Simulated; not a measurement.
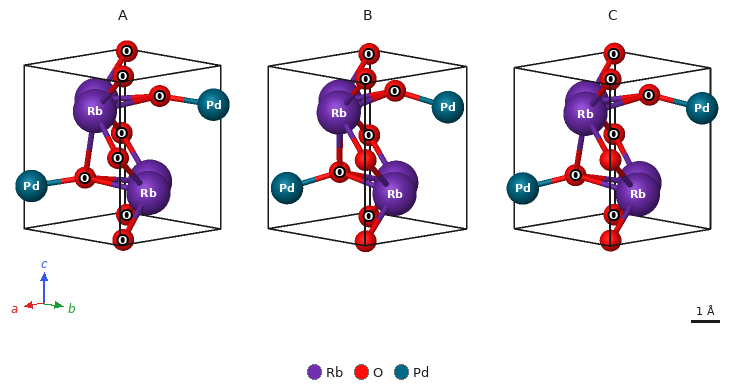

3 geometries from one relaxation of crystalline Rb2PdO3 (a generated structure, set up in Cmc2_1), in shuffled order. Style: ball-and-stick. Shown: the cell of the calculation, from a free direction.

The start is a swapped structure.

The calculation used an electronic-structure code, DFT, PAW plane waves, r2SCAN. Set-up: plane-wave cutoff 500 eV; k-point mesh 4 × 4 × 4; occupations fermi dirac; smearing width 0.0179 eV; no spin polarisation; cell and atoms relaxed; at most 60 steps.

Order the frames from highest to lowest energy.

B, C, A. They are steps 0, 2, 10, at +1.832 eV per cell of the calculation, +0.170 eV per cell of the calculation relative to the last. After 8 accepted moves (10 points after the start) the energy has fallen by 1.832 eV per cell of the calculation. The largest force component goes from 2.8 to 0.00081 eV/Å. The pressure goes from −3.84 to 0.00 GPa. The line search rejected the trial step at point 4 of the run. At 1 point the geometry stayed and the basis and grid were re-selected for the new cell (energy shift of 0.7 meV per cell of the calculation at most each time). The largest moves relative to the cell, 0.41 Å, are those of O atoms. By element the largest moves are O 0.41 Å, Pd 0.40 Å, Rb 0.05 Å. The volume changes by −0.6 %, with a = b 6.332 → 6.298 Å (−0.5 %), c 5.861 → 5.896 Å (+0.6 %), γ 68.2° → 68.1°. Near-neighbour distances that change, for instance: Pd–Rb 3.648 → 3.324 Å, O–Rb 2.908 → 3.154 Å, O–Rb 2.699 → 2.901 Å, O–Pd 2.130 → 1.993 Å. Among the angles between lasting bonds that change: O–Pd–O 143.5° → 164.8°, O–Pd–O 120.2° → 101.6°, Rb–O–Pd 98.2° → 113.9°. The space group stays Cmc2_1 (No. 36). Cost: 5.3 min on 2 threads of Intel(R) Xeon(R) Platinum 8488C (Sapphire Rapids) (shared host), peak memory 1.1 GiB.
